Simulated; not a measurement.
# CH7AlO: geometry relaxation

System: CH7AlO.
Method: RKS B3LYP-D4/def2-SVP.

The input holds or restrains some coordinates. It belongs to a series of runs on one base structure; here: pulled along the bonds that form and break, towards end A. Figures and captions count atoms from 1; the log counts them from 0 in places.

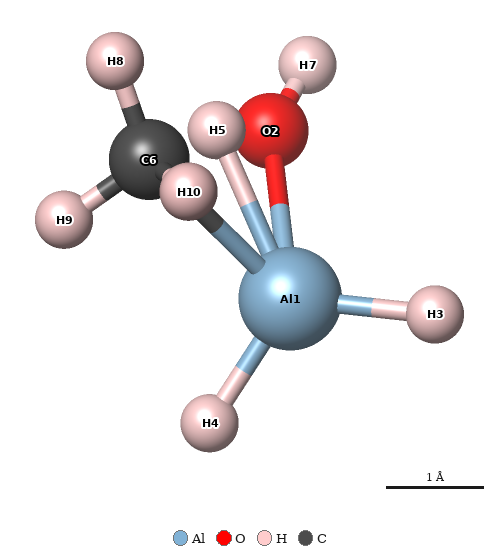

The input geometry (ball-and-stick view, seen at a tilt; atoms are numbered from 1 in the order of the input). Sticks mark near contacts. Bond lengths as drawn: Al–C 2.29 Å, Al–H 1.54 to 1.90 Å, Al–O 2.17 Å, C–H 1.09 to 1.10 Å and H–O 0.95 Å.

Key numbers:

```tsv
quantity	value
outcome	converged under the restraints of the input
total energy	−9792.5253 eV
mean-field energy	−9792.3318 eV
largest force (length of the vector) at the end, held atoms and coordinates included	1.881 eV/Å
hardware	2 threads of Intel Xeon @ 2.90GHz (Ice Lake), 16 GiB of memory available, shared host
wall time	15 s (CPU time 28 s)
peak memory	0.17 GiB
```

The input:
```yaml
crystal:
  periodic: [false, false, false]
  atoms:
    - { symbol: Al, position_ang: [-0.9324, 0.5097, -0.6455] }
    - { symbol: O, position_ang: [1.2036, 0.7643, -0.9615] }
    - { symbol: H, position_ang: [-1.5366, -0.0573, -1.9437] }
    - { symbol: H, position_ang: [-1.7937, 1.4985, 0.1634] }
    - { symbol: H, position_ang: [0.788, -0.0628, -0.0677] }
    - { symbol: C, position_ang: [0.1268, -0.7104, 0.979] }
    - { symbol: H, position_ang: [1.9656, 0.782, -1.5333] }
    - { symbol: H, position_ang: [0.9995, -1.2724, 1.3094] }
    - { symbol: H, position_ang: [-0.1325, -0.01, 1.7818] }
    - { symbol: H, position_ang: [-0.6882, -1.4416, 0.9182] }
basis:
  gaussian: { orbitals: def2-SVP }
hamiltonian:
  xc: b3lyp
  dispersion: d4
relax:
  f_tol: 0.15
  max_steps: 25
  restrain:
    - { distance: [0, 5], at: 3.27, k: 30.0 }
    - { distance: [4, 1], at: 2.27, k: 30.0 }
    - { distance: [0, 1], at: 1.87, k: 30.0 }
    - { distance: [4, 5], at: 1.07, k: 30.0 }
output:
  orbitals: {}
```

Launched with:
```bash
dft run input.yaml --threads 2 --pin off --max-ram 3072MiB --backend cpu --events-out ev --progress --plain --runs-dir out
```

The program's output:
```
The last accepted step is kept in [file] (removed where the run ends without a failure and the disk answers)
Engine: dft, x86_64-unknown-linux-gnu
Functional definition: B3LYP
  parameter a0 = 0.2
  parameter ax = 0.72
  parameter ac = 0.81
  exchange = (1 - a0 - ax)*slater_x + ax*b88_x + a0*exact_x
  correlation = (1 - ac)*vwn_rpa_c + ac*lyp_c
861 factors; integrals over basis functions are off by at most 2.3e-4 eV
mean field evaluation 1: about -9782.1027 eV, gradient 6.3e1 eV
mean field evaluation 2: about -9767.5010 eV, gradient 1.0e2 eV
mean field evaluation 4: about -9790.1368 eV, gradient 5.8e0 eV
mean field evaluation 8: about -9790.2270 eV, gradient 1.9e-2 eV
mean field -9790.22702928 eV, -359.7842072717 hartree, gradient 2.7e-5 eV, S^2 0.000000; 0 other end points of the search recorded, 0 dependent functions left out
the calculation of the forces begins
reference -9790.22728077 eV, -359.7842165140 hartree; 17, 17 occupied and 64, 64 virtual orbitals, 861 factors
relax step   1: F+E_penalty+E_count = -9790.44436616 eV  Δ(F+E_penalty+E_count) = +0.000e0 eV  max|allowed force component| = 2.853e0 eV/Å  E_restraint = 31.86706216 eV  max|allowed force component, restraints' pulls added| = 2.827e1 eV/Å  Δτ_max = 0.0000 Å  (23 SCF iters, accepted)
  distance Al 0 - C 5 = 2.2912 Å
  distance H 4 - O 1 = 1.2867 Å
  distance Al 0 - O 1 = 2.1742 Å
  distance H 4 - C 5 = 1.3972 Å
these checks for a lower state are left out or cut short: starts, cluster_reference, orbital_swaps, neighbouring_geometries, increment
861 factors; integrals over basis functions are off by at most 3.8e-4 eV
mean field evaluation 16: about -9790.2990 eV, gradient 9.9e-1 eV
mean field -9790.31268165 eV, -359.7873549384 hartree, gradient 8.3e-6 eV, S^2 0.000000; 0 other end points of the search recorded, 0 dependent functions left out
[... from here on the field's lines of each further geometry are left out, up to the last ...]
relax step   2: F+E_penalty+E_count = -9790.52711444 eV  Δ(F+E_penalty+E_count) = -8.275e-2 eV  max|allowed force component| = 4.002e0 eV/Å  E_restraint = 15.89512406 eV  max|allowed force component, restraints' pulls added| = 2.072e1 eV/Å  Δτ_max = 0.1949 Å  (31 SCF iters, accepted)
relax step   3: F+E_penalty+E_count = -9790.94294902 eV  Δ(F+E_penalty+E_count) = -4.158e-1 eV  max|allowed force component| = 4.247e0 eV/Å  E_restraint = 5.85470500 eV  max|allowed force component, restraints' pulls added| = 1.025e1 eV/Å  Δτ_max = 0.1949 Å  (31 SCF iters, accepted)
relax step   4: F+E_penalty+E_count = -9791.45123929 eV  Δ(F+E_penalty+E_count) = -5.083e-1 eV  max|allowed force component| = 3.372e0 eV/Å  E_restraint = 1.04782830 eV  max|allowed force component, restraints' pulls added| = 4.591e0 eV/Å  Δτ_max = 0.1913 Å  (26 SCF iters, accepted)
relax step   5: F+E_penalty+E_count = -9792.06349023 eV  Δ(F+E_penalty+E_count) = -6.123e-1 eV  max|allowed force component| = 2.924e0 eV/Å  E_restraint = 0.11202470 eV  max|allowed force component, restraints' pulls added| = 1.678e0 eV/Å  Δτ_max = 0.1951 Å  (27 SCF iters, accepted)
relax step   6: F+E_penalty+E_count = -9792.29470105 eV  Δ(F+E_penalty+E_count) = -2.312e-1 eV  max|allowed force component| = 2.503e0 eV/Å  E_restraint = 0.10689935 eV  max|allowed force component, restraints' pulls added| = 1.169e0 eV/Å  Δτ_max = 0.2000 Å  (25 SCF iters, accepted)
relax step   7: F+E_penalty+E_count = -9792.41443035 eV  Δ(F+E_penalty+E_count) = -1.197e-1 eV  max|allowed force component| = 2.110e0 eV/Å  E_restraint = 0.11489335 eV  max|allowed force component, restraints' pulls added| = 1.560e0 eV/Å  Δτ_max = 0.1948 Å  (25 SCF iters, accepted)
relax step   8: F+E_penalty+E_count = -9792.52264815 eV  Δ(F+E_penalty+E_count) = -1.082e-1 eV  max|allowed force component| = 1.884e0 eV/Å  E_restraint = 0.08714742 eV  max|allowed force component, restraints' pulls added| = 3.415e-1 eV/Å  Δτ_max = 0.2000 Å  (26 SCF iters, accepted)
relax step   9: F+E_penalty+E_count = -9792.51866764 eV  Δ(F+E_penalty+E_count) = +3.981e-3 eV  max|allowed force component| = 1.869e0 eV/Å  E_restraint = 0.05832839 eV  max|allowed force component, restraints' pulls added| = 2.163e-1 eV/Å  Δτ_max = 0.2000 Å  (24 SCF iters, accepted)
the calculation of the forces begins
reference -9792.33180503 eV, -359.8615563538 hartree; 17, 17 occupied and 64, 64 virtual orbitals, 861 factors
relax step  10: F+E_penalty+E_count = -9792.52501673 eV  Δ(F+E_penalty+E_count) = -6.349e-3 eV  max|allowed force component| = 1.856e0 eV/Å  E_restraint = 0.06196882 eV  max|allowed force component, restraints' pulls added| = 4.094e-2 eV/Å  Δτ_max = 0.1153 Å  (23 SCF iters, accepted)
```

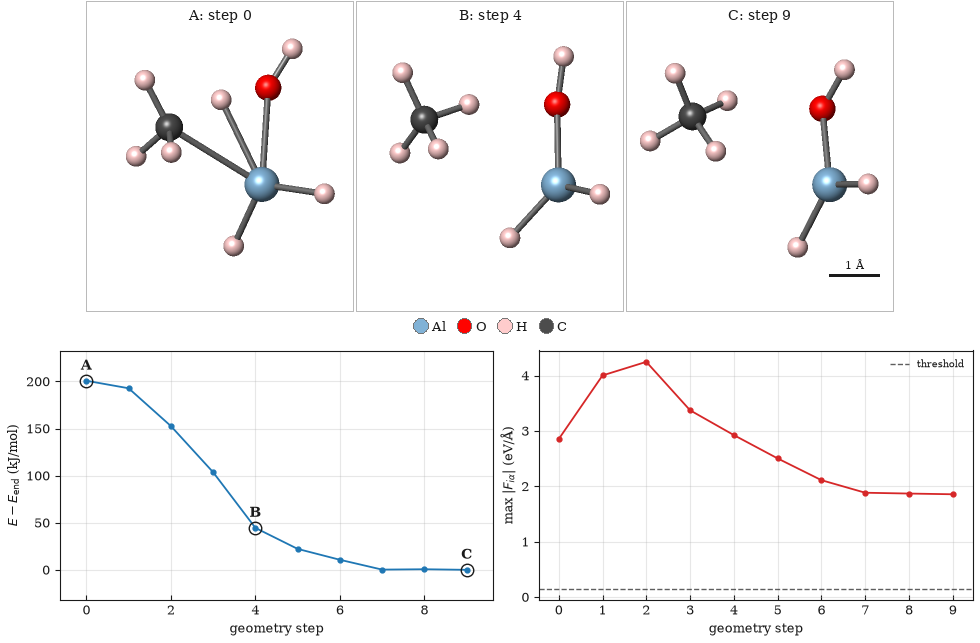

Frames of the restrained relaxation (ball-and-stick view, seen at a tilt) above the curves, on which the letters mark them (the first geometry is step 0 here and step 1 in the log).

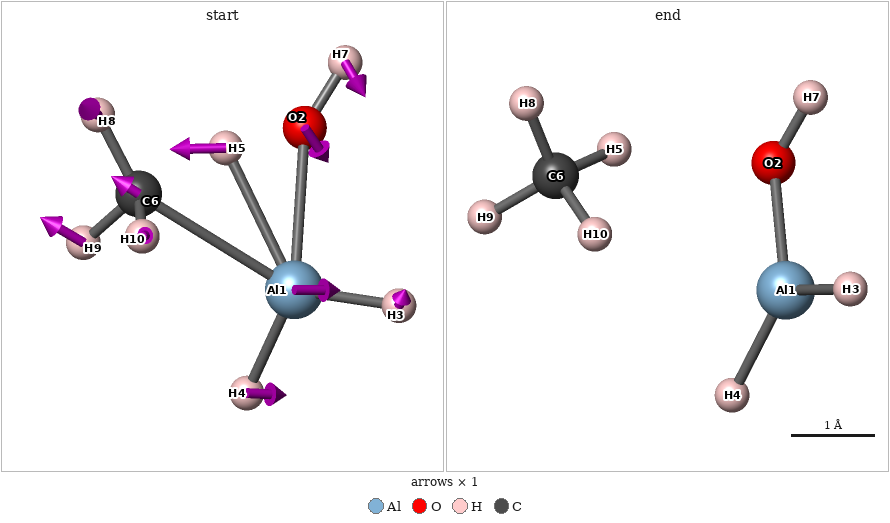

Before (left) and after (right) the restrained relaxation, at one scale (ball-and-stick view, seen at a tilt). The pink arrows give the displacements, at true length. H5 moves most after the best rigid fit: 0.69 Å. Largest moves by element: H 0.69 Å, Al 0.66 Å, O 0.61 Å, C 0.41 Å. Among the contacts that change: Al1–C6 2.291 → 3.267 Å, Al1–H5 1.903 → 2.692 Å, Al1–O2 2.174 → 1.809 Å, H5–C6 1.397 → 1.088 Å. New bonds form: H5–C6 (1.40 → 1.09 Å). Bonds break: Al1–C6 (2.29 → 3.27 Å). Among the angles that change: Al1–O2–H7 151.1° → 118.6°, O2–Al1–H3 107.8° → 119.1°, H3–Al1–H4 117.4° → 125.5°. After 9 geometry steps the energy has fallen by 200.8 kJ/mol. Largest force component: 2.9 eV/Å at the start, 1.9 eV/Å at the end. (Atoms are counted from 1 in the order of the input.)

```
  distance Al 0 - C 5 = 3.2672 Å
  distance H 4 - O 1 = 2.2763 Å
  distance Al 0 - O 1 = 1.8085 Å
  distance H 4 - C 5 = 1.0875 Å
861 factors; integrals over basis functions are off by at most 4.6e-4 eV
mean field -9792.33154518 eV, -359.8615468047 hartree, gradient 8.2e-5 eV, S^2 0.000000; 1 other end points of the search recorded, 0 dependent functions left out
the calculation of the forces begins
reference -9792.33180503 eV, -359.8615563538 hartree; 17, 17 occupied and 64, 64 virtual orbitals, 861 factors
Total energy: -9792.52527658 eV, -359.8686663021 hartree
Atom 0 at    -0.867039     0.908860    -1.170716 Å, force     1.855936     0.299951     0.062595 eV/Å
Atom 1 at     0.906389     1.262080    -1.138675 Å, force    -1.806162    -0.219864    -0.203859 eV/Å
Atom 2 at    -1.398510    -0.268126    -2.078476 Å, force    -0.016475    -0.015568    -0.034984 eV/Å
Atom 3 at    -1.759296     1.858690    -0.293090 Å, force     0.005249     0.026709     0.028921 eV/Å
Atom 4 at     0.823871    -0.190528     0.611986 Å, force     0.206180     0.211842    -0.195347 eV/Å
Atom 5 at     0.329711    -0.896843     1.275000 Å, force    -0.249286    -0.300728     0.287778 eV/Å
Atom 6 at     1.489052     0.757506    -1.719562 Å, force    -0.005325     0.003312     0.032114 eV/Å
Atom 7 at     0.982602    -1.764446     1.445438 Å, force    -0.001169    -0.015925    -0.010957 eV/Å
Atom 8 at     0.109170    -0.410570     2.234351 Å, force    -0.001917     0.019971     0.040940 eV/Å
Atom 9 at    -0.615850    -1.256623     0.833844 Å, force     0.012969    -0.009700    -0.007202 eV/Å
Dipole moment:     0.011330    -0.220264    -0.156309 e Å
```

Trajectory as extended XYZ (Å, eV, eV/Å), 10 frames, from step=1 to step=10:
```
10
Properties=species:S:1:pos:R:3:forces:R:3 step=1 energy=-9790.44437
Al   -0.9324    0.5097   -0.6455    2.6206   0.0245  -0.2771
O     1.2036    0.7643   -0.9615   -2.8527  -0.0371   1.2794
H    -1.5366   -0.0573   -1.9437   -0.1240  -0.5380  -0.3842
H    -1.7937    1.4985    0.1634   -0.0419   0.4436   0.4445
H     0.7880   -0.0628   -0.0677    0.5936  -0.4851   0.4237
C     0.1268   -0.7104    0.9790   -0.6445   1.0811  -0.8434
H     1.9656    0.7820   -1.5333    0.2489  -0.1188  -0.5538
H     0.9995   -1.2724    1.3094    0.4330  -0.1487  -0.1835
H    -0.1325   -0.0100    1.7818    0.0199   0.0708   0.2186
H    -0.6882   -1.4416    0.9182   -0.2527  -0.2922  -0.1242
10
Properties=species:S:1:pos:R:3:forces:R:3 step=2 energy=-9790.52711
Al   -0.9252    0.6291   -0.7902    4.0018   0.5399   0.1642
O     1.1579    0.8450   -1.0394   -3.1680   0.0876   1.0050
H    -1.5425   -0.0655   -1.9590   -0.5047  -0.8248  -0.9589
H    -1.7936    1.5038    0.1651    0.2086   0.2326   0.2630
H     0.7206   -0.1799    0.0728   -0.8911  -0.9262   1.3987
C     0.1950   -0.7701    1.0612   -2.9503   2.7850  -2.5624
H     1.9678    0.7866   -1.5441   -0.1201   0.0409  -0.6182
H     1.0303   -1.2935    1.3240    2.5322  -1.8178   1.2275
H    -0.1276   -0.0112    1.7891    0.4098  -0.1286   0.2747
H    -0.6827   -1.4444    0.9206    0.4820   0.0115  -0.1936
10
Properties=species:S:1:pos:R:3:forces:R:3 step=3 energy=-9790.94295
Al   -0.8910    0.7394   -0.9158    4.2473   0.8192   0.3872
O     1.0996    0.9416   -1.1321   -3.0336   0.2093   0.4898
H    -1.5499   -0.0764   -1.9721   -0.5699  -0.8453  -1.0238
H    -1.7871    1.5034    0.1655    0.5547   0.0610  -0.1331
H     0.6679   -0.2985    0.2182   -0.7658  -0.2103   0.3141
C     0.2301   -0.8177    1.1304   -4.2184   2.8460  -2.3832
H     1.9623    0.7873   -1.5518   -0.9294   0.0217  -0.0996
H     1.0651   -1.3220    1.3466    3.3142  -2.5909   1.9732
H    -0.1214   -0.0128    1.7939    0.5875  -0.2968   0.4795
H    -0.6757   -1.4444    0.9173    0.8134  -0.0139  -0.0040
10
Properties=species:S:1:pos:R:3:forces:R:3 step=4 energy=-9791.45124
Al   -0.8429    0.8714   -1.0457    3.1761   0.1039   0.5106
O     1.0269    1.0367   -1.2218   -1.9894   0.0690   0.0558
H    -1.5624   -0.0951   -1.9967   -0.2149  -0.3074  -0.5949
H    -1.7643    1.5027    0.1532    0.7774   0.1124  -0.5390
H     0.6353   -0.3872    0.3237   -0.1489   0.6763  -1.1815
C     0.2432   -0.8664    1.2023   -3.3724   1.7564  -1.4020
H     1.9259    0.7850   -1.5450   -1.6622   0.2507   0.2739
H     1.1106   -1.3725    1.3966    2.1472  -2.0241   1.9091
H    -0.1090   -0.0216    1.8128    0.5609  -0.4073   0.6949
H    -0.6633   -1.4530    0.9207    0.7263  -0.2299   0.2731
10
Properties=species:S:1:pos:R:3:forces:R:3 step=5 energy=-9792.06349
Al   -0.8543    0.9692   -1.1352    2.9244  -1.1582  -0.9020
O     0.9278    1.1372   -1.2699   -1.1968   0.0329   0.0051
H    -1.5741   -0.0894   -2.0567   -0.0182   0.1133  -0.2815
H    -1.6252    1.5365    0.0206   -0.4014   0.8972   0.8412
H     0.6239   -0.4241    0.3557    0.1310   0.5848  -0.9886
C     0.2619   -0.9046    1.2436   -1.5195   0.7569  -0.6492
H     1.8126    0.8151   -1.5394   -1.2973   0.2808   0.1382
H     1.1265   -1.4569    1.5223    0.6267  -0.9278   1.1320
H    -0.0713   -0.0813    1.8935    0.3601  -0.3306   0.4475
H    -0.6277   -1.5017    0.9656    0.3910  -0.2493   0.2573
10
Properties=species:S:1:pos:R:3:forces:R:3 step=6 energy=-9792.29470
Al   -0.8687    0.8950   -1.1522    2.5032  -0.3168  -0.6263
O     0.9021    1.1466   -1.2794   -1.3373  -0.0983   0.0784
H    -1.5897   -0.1110   -2.1296    0.0261  -0.0302  -0.0894
H    -1.6535    1.6672   -0.0823   -0.1421   0.4502   0.3997
H     0.6504   -0.3288    0.4409    0.1665   0.4804  -0.6099
C     0.2863   -0.9156    1.2719   -1.1829   0.8603  -0.2801
H     1.7834    0.8408   -1.5595   -1.0286   0.1213   0.0893
H     1.1169   -1.5570    1.4949    0.3777  -0.7514   0.7314
H    -0.0041   -0.1835    2.0517    0.3314  -0.4939   0.1073
H    -0.6229   -1.4537    0.9436    0.2860  -0.2216   0.1996
10
Properties=species:S:1:pos:R:3:forces:R:3 step=7 energy=-9792.41443
Al   -0.8897    0.8566   -1.1869    2.1104   0.3916  -0.2585
O     0.8719    1.1620   -1.2849   -1.5702  -0.1307   0.1450
H    -1.5943   -0.1581   -2.1728    0.0401  -0.0613   0.0499
H    -1.6599    1.7923   -0.1743    0.0660  -0.0591  -0.0286
H     0.6942   -0.2222    0.5263    0.0652  -0.0753   0.0642
C     0.3074   -0.9189    1.2884   -0.4423   0.8942   0.4132
H     1.7370    0.8530   -1.5847   -0.6284  -0.0387  -0.0186
H     1.0940   -1.6587    1.4884   -0.1319  -0.0720   0.1809
H     0.0468   -0.2973    2.2014    0.2948  -0.7943  -0.7502
H    -0.6074   -1.4087    0.8992    0.1962  -0.0544   0.2026
10
Properties=species:S:1:pos:R:3:forces:R:3 step=8 energy=-9792.52265
Al   -0.8600    0.8799   -1.1929    1.8396   0.4605   0.1837
O     0.9028    1.2245   -1.1820   -1.8837  -0.0401   0.0486
H    -1.4974   -0.2092   -2.1315    0.0177  -0.0795  -0.0955
H    -1.6757    1.7993   -0.1987    0.0453  -0.0603  -0.0695
H     0.7568   -0.2714    0.5272    0.2084   0.1866  -0.2162
C     0.3039   -0.9116    1.2816   -0.1814  -0.2856   0.2956
H     1.6103    0.8900   -1.7350   -0.0017  -0.1893  -0.1736
H     1.0071   -1.7128    1.5493    0.0063  -0.0213  -0.0147
H     0.0764   -0.3154    2.1740   -0.0310   0.0354   0.0560
H    -0.6241   -1.3734    0.9081   -0.0196  -0.0066  -0.0145
10
Properties=species:S:1:pos:R:3:forces:R:3 step=9 energy=-9792.51867
Al   -0.8531    0.8987   -1.1810    1.8689   0.2912   0.0511
O     0.9257    1.2385   -1.1600   -1.6800  -0.3799  -0.3568
H    -1.4051   -0.2005   -2.1699   -0.0149  -0.0315  -0.0312
H    -1.7315    1.7754   -0.2184    0.0109   0.0466   0.0252
H     0.7896   -0.1500    0.6405    0.1764   0.2020  -0.1885
C     0.3174   -0.8801    1.2952   -0.1705  -0.4058   0.2731
H     1.4862    0.7385   -1.7757   -0.1610   0.1693   0.2163
H     0.9992   -1.7322    1.4423   -0.0298   0.0381  -0.0105
H     0.0921   -0.4219    2.2664   -0.0073   0.0434   0.0482
H    -0.6205   -1.2665    0.8605    0.0073   0.0265  -0.0268
10
Properties=species:S:1:pos:R:3:forces:R:3 step=10 energy=-9792.52502
Al   -0.8670    0.9089   -1.1707    1.8559   0.3000   0.0626
O     0.9064    1.2621   -1.1387   -1.8062  -0.2199  -0.2039
H    -1.3985   -0.2681   -2.0785   -0.0165  -0.0156  -0.0350
H    -1.7593    1.8587   -0.2931    0.0052   0.0267   0.0289
H     0.8239   -0.1905    0.6120    0.2062   0.2118  -0.1953
C     0.3297   -0.8968    1.2750   -0.2493  -0.3007   0.2878
H     1.4891    0.7575   -1.7196   -0.0053   0.0033   0.0321
H     0.9826   -1.7644    1.4454   -0.0012  -0.0159  -0.0110
H     0.1092   -0.4106    2.2344   -0.0019   0.0200   0.0409
H    -0.6159   -1.2566    0.8338    0.0130  -0.0097  -0.0072
```

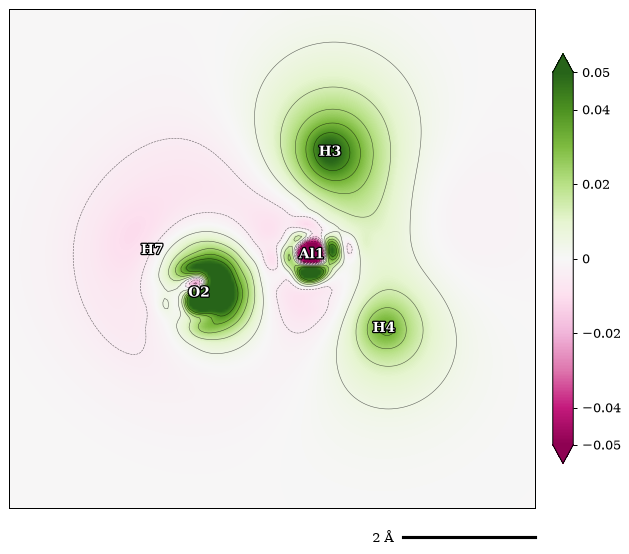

One frontier orbital on the plane of atoms O2, Al1 and H4 (values in Å⁻³ᐟ²; the overall sign is arbitrary). The LUMO, at −1.07 eV. It lies mainly on Al1 (70 %).

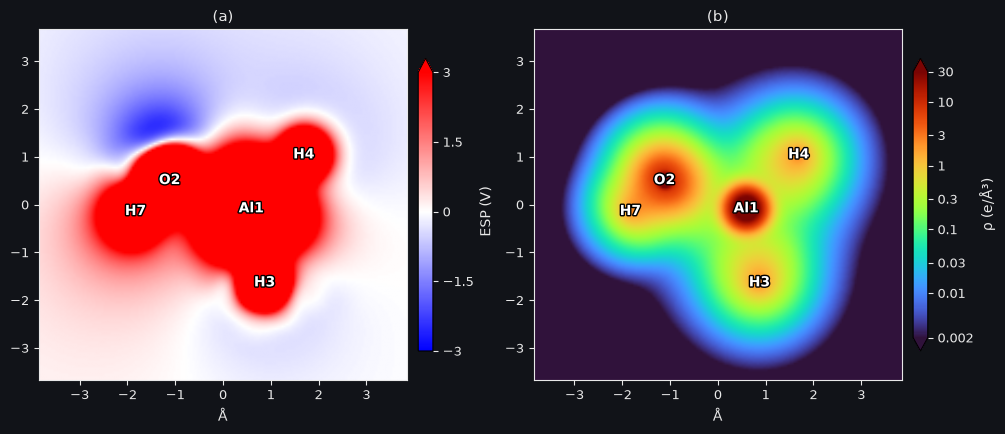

(a) electrostatic potential; (b) electron density on the plane of atoms O2, Al1 and H3. The section cuts through Al, O and H sites. Al–O (1.81 Å): ρ at the midpoint is about 0.68 e/Å³. Al–H (1.57 Å): ρ at the midpoint is about 0.56 e/Å³.
